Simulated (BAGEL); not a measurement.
# C3H6S2 (1,3-dithiolane): HF/def2-SVP (density fitting with cc-pvqz-jkfit)

Aim: the vertical ionisation energy of C3H6S2 (1,3-dithiolane) at HF/def2-SVP (density fitting with cc-pvqz-jkfit), from 2 runs. 

The calculation is run with BAGEL 1.2.2.

## Step 1: The system as given

The species is C3H6S2 (11 atoms), meant as a singlet with charge 0. SMILES: `C1CSCS1`. The shape is that of a PBE0-D4/def2-TZVP optimisation. This is one conformer, not always the lowest.

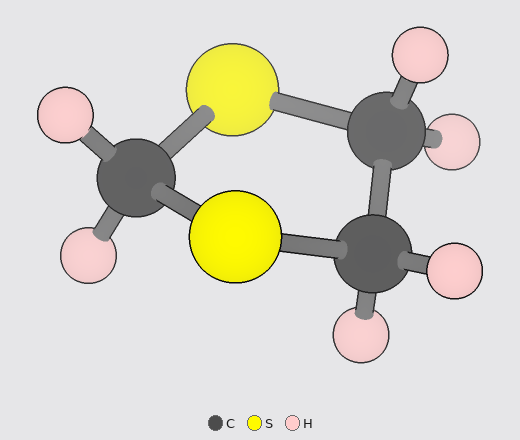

Viewed from a chosen angle; carbon dark grey, sulfur yellow, hydrogen pink.

## Step 2: The energy at HF/def2-SVP (density fitting with cc-pvqz-jkfit)

The input, hf.json:

```json
{ "bagel" : [

{
  "title" : "molecule",
  "basis" : "svp",
  "df_basis" : "cc-pvqz-jkfit",
  "angstrom" : true,
  "geometry" : [
    { "atom" : "C", "xyz" : [   -0.884140,    0.667400,    0.338740 ] },
    { "atom" : "C", "xyz" : [   -0.052770,   -0.244590,    1.214210 ] },
    { "atom" : "S", "xyz" : [    0.856960,   -1.389600,    0.143020 ] },
    { "atom" : "C", "xyz" : [    0.834790,   -0.363800,   -1.362210 ] },
    { "atom" : "S", "xyz" : [    0.194950,    1.270030,   -0.970780 ] },
    { "atom" : "H", "xyz" : [   -1.248450,    1.536470,    0.891130 ] },
    { "atom" : "H", "xyz" : [   -1.738290,    0.135820,   -0.086800 ] },
    { "atom" : "H", "xyz" : [   -0.681680,   -0.845980,    1.875110 ] },
    { "atom" : "H", "xyz" : [    0.648260,    0.334130,    1.817040 ] },
    { "atom" : "H", "xyz" : [    1.849710,   -0.244340,   -1.742040 ] },
    { "atom" : "H", "xyz" : [    0.220690,   -0.855530,   -2.117420 ] }
  ]
},
{ "title" : "hf" },
{ "title" : "print", "file" : "orbitals.molden", "orbitals" : true }

]}
```

Launch:

```console
BAGEL_NUM_THREADS=1 BAGEL hf.json > hf.out
```

Output:

```text
* using 1 threads per process

  ===============================================================
  ===============================================================

  *** Geometry ***

  { "atom" : "C", "xyz" : [     -1.670782,      1.261203,      0.640126 ] },
  { "atom" : "C", "xyz" : [     -0.099721,     -0.462208,      2.294524 ] },
  { "atom" : "S", "xyz" : [      1.619420,     -2.625963,      0.270269 ] },
  { "atom" : "C", "xyz" : [      1.577524,     -0.687482,     -2.574204 ] },
  { "atom" : "S", "xyz" : [      0.368402,      2.400009,     -1.834508 ] },
  { "atom" : "H", "xyz" : [     -2.359229,      2.903507,      1.683992 ] },
  { "atom" : "H", "xyz" : [     -3.284892,      0.256663,     -0.164028 ] },
  { "atom" : "H", "xyz" : [     -1.288189,     -1.598671,      3.543444 ] },
  { "atom" : "H", "xyz" : [      1.225034,      0.631414,      3.433708 ] },
  { "atom" : "H", "xyz" : [      3.495445,     -0.461736,     -3.291978 ] },
  { "atom" : "H", "xyz" : [      0.417044,     -1.616717,     -4.001344 ] },

  Number of auxiliary basis functions:      920

  Since a DF basis is specified, we compute 2- and 3-index integrals:
    o Being stored without compression. Storage requirement is 0.086 GB

  Number of basis functions:      108
  Number of electrons      :       56

    * METHOD: MOLECULE                             1.85

  *** RHF ***

  === Nuclear Repulsion ===
   295.0106159996

      * DIIS with orbital gradients will be used.

  === RHF iteration (svp) ===
      0       -911.71078903          0.00904810           0.44
      1       -911.79263075          0.00379563           0.43
      2       -911.80354236          0.00142754           0.54
      3       -911.80555815          0.00017189           0.43
      4       -911.80559785          0.00004538           0.43
      5       -911.80560179          0.00001495           0.43
      6       -911.80560211          0.00000564           0.43
      7       -911.80560216          0.00000171           0.43
      8       -911.80560216          0.00000062           0.43
      9       -911.80560216          0.00000029           0.43
     10       -911.80560216          0.00000011           0.43
     11       -911.80560216          0.00000004           0.43
     12       -911.80560216          0.00000002           0.43
     13       -911.80560216          0.00000001           0.43
    * SCF iteration converged.

    * Permanent dipole moment:
           (    0.447761,    -0.088511,    -0.226424) a.u.

    * METHOD: HF                                   6.87

    * METHOD: PRINT                                0.05

  ===============================================================
```

Wall time 9 s (1 thread of Arm Neoverse N1, shared host); peak memory 0.27 GiB.

## Step 3: The doublet cation at the same level

The input, job.json:

```json
{ "bagel" : [

{
  "title" : "molecule",
  "basis" : "svp",
  "df_basis" : "cc-pvqz-jkfit",
  "angstrom" : true,
  "geometry" : [
    { "atom" : "C", "xyz" : [      -0.884140,       0.667400,       0.338740 ] },
    { "atom" : "C", "xyz" : [      -0.052770,      -0.244590,       1.214210 ] },
    { "atom" : "S", "xyz" : [       0.856960,      -1.389600,       0.143020 ] },
    { "atom" : "C", "xyz" : [       0.834790,      -0.363800,      -1.362210 ] },
    { "atom" : "S", "xyz" : [       0.194950,       1.270030,      -0.970780 ] },
    { "atom" : "H", "xyz" : [      -1.248450,       1.536470,       0.891130 ] },
    { "atom" : "H", "xyz" : [      -1.738290,       0.135820,      -0.086800 ] },
    { "atom" : "H", "xyz" : [      -0.681680,      -0.845980,       1.875110 ] },
    { "atom" : "H", "xyz" : [       0.648260,       0.334130,       1.817040 ] },
    { "atom" : "H", "xyz" : [       1.849710,      -0.244340,      -1.742040 ] },
    { "atom" : "H", "xyz" : [       0.220690,      -0.855530,      -2.117420 ] }
  ]
},

{
  "title" : "uhf",
  "charge" : 1,
  "nopen" : 1
},

{
  "title" : "print",
  "file" : "orbitals.molden",
  "orbitals" : true
}

]}
```

Launch:

```console
BAGEL_NUM_THREADS=1 BAGEL job.json > job.out
```

Output:

```text
* using 1 threads per process

  ===============================================================
  ===============================================================

  *** Geometry ***

  { "atom" : "C", "xyz" : [     -1.670782,      1.261203,      0.640126 ] },
  { "atom" : "C", "xyz" : [     -0.099721,     -0.462208,      2.294524 ] },
  { "atom" : "S", "xyz" : [      1.619420,     -2.625963,      0.270269 ] },
  { "atom" : "C", "xyz" : [      1.577524,     -0.687482,     -2.574204 ] },
  { "atom" : "S", "xyz" : [      0.368402,      2.400009,     -1.834508 ] },
  { "atom" : "H", "xyz" : [     -2.359229,      2.903507,      1.683992 ] },
  { "atom" : "H", "xyz" : [     -3.284892,      0.256663,     -0.164028 ] },
  { "atom" : "H", "xyz" : [     -1.288189,     -1.598671,      3.543444 ] },
  { "atom" : "H", "xyz" : [      1.225034,      0.631414,      3.433708 ] },
  { "atom" : "H", "xyz" : [      3.495445,     -0.461736,     -3.291978 ] },
  { "atom" : "H", "xyz" : [      0.417044,     -1.616717,     -4.001344 ] },

  Number of auxiliary basis functions:      920

  Since a DF basis is specified, we compute 2- and 3-index integrals:
    o Being stored without compression. Storage requirement is 0.086 GB

  Number of basis functions:      108
  Number of electrons      :       56

    * METHOD: MOLECULE                             1.85

  *** Open-shell HF ***

  === Nuclear Repulsion ===
   295.0106159996

      * DIIS with orbital gradients will be used.

  === UHF iteration (svp) ===
      0       -911.38026624          0.01875359           0.87
      1       -911.47883829          0.00711508           0.86
      2       -911.49456954          0.00397613           0.86
      3       -911.50100612          0.00157828           0.86
      4       -911.50820819          0.00126198           0.85
      5       -911.51370875          0.00089081           0.85
      6       -911.51773544          0.00095038           0.86
      7       -911.51738263          0.00056953           0.85
      8       -911.51815742          0.00019678           0.86
      9       -911.51822619          0.00010265           0.85
     10       -911.51826350          0.00007569           0.84
     11       -911.51827640          0.00002943           0.84
     12       -911.51828038          0.00001764           0.85
     13       -911.51828170          0.00000966           0.85
     14       -911.51828209          0.00000435           0.85
     15       -911.51828215          0.00000218           0.84
     16       -911.51828216          0.00000119           0.84
     17       -911.51828217          0.00000067           0.85
     18       -911.51828217          0.00000041           0.86
     19       -911.51828217          0.00000029           0.87
     20       -911.51828217          0.00000022           0.85
     21       -911.51828217          0.00000011           0.85
     22       -911.51828217          0.00000007           0.87
     23       -911.51828217          0.00000004           0.87
     24       -911.51828217          0.00000002           0.88
     25       -911.51828217          0.00000001           0.86
     26       -911.51828217          0.00000001           0.87
    * SCF iteration converged.

    * S^2 (UHF) is 0.7632

    * Permanent dipole moment:
           (   -0.033222,     1.147347,    -0.642544) a.u.

    * METHOD: UHF                                 23.87

    * METHOD: PRINT                                0.06

  ===============================================================
```

It took 26 s on 1 thread of Arm Neoverse N1, shared host; peak memory 0.27 GiB.

## Step 4: Results

At HF/def2-SVP (density fitting with cc-pvqz-jkfit):

| quantity | value |
| --- | --- |
| singlet C3H6S2: total energy | -911.80560 Eh |
| singlet C3H6S2: dipole moment | 1.30 D |
| singlet C3H6S2: HOMO energy | -9.30 eV |
| singlet C3H6S2: LUMO energy | 4.38 eV |
| singlet C3H6S2: HOMO–LUMO gap | 13.68 eV |
| doublet cation: total energy | -911.51828 Eh |
| doublet cation: ⟨S²⟩ | 0.763 |
| vertical ionisation energy (to the doublet cation) | 7.818 eV |

What this shows: The vertical ionisation energy comes to 7.82 eV (754 kJ/mol). The negative HOMO energy of the first species, 9.30 eV, lies 1.48 eV above that difference.
